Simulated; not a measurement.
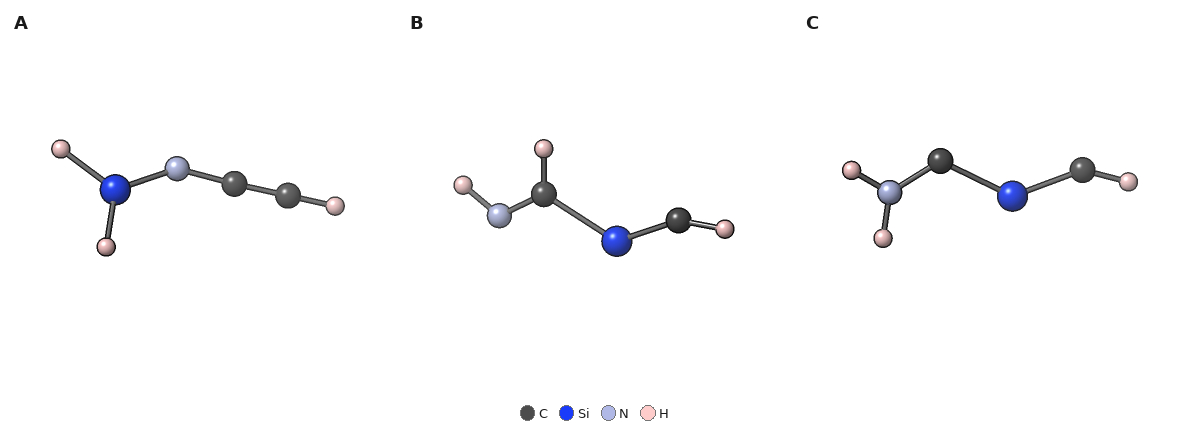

3 stationary structures of one formula. Geometries: PBE0-D4/def2-TZVP. Electronic energies: RHF-CCSD(T) (frozen core)/def2-TZVPP, without zero-point energy. No frequency run is at hand to confirm each as a minimum. Each is one conformer, not always the lowest.

> Which is lowest in energy, and by how much?

A is lowest (Cs); B lies 134.0 kJ/mol above it (Cs), C lies 256.2 kJ/mol above it (Cs).

Run times: 3 timed runs behind this (CCSD(T)/def2-TZVPP; inputs of 7 atoms) took 37 s to 1.7 min of wall time each, on 2 threads of Intel Xeon Platinum 8175M. The hosts were shared, and the program was a development build.
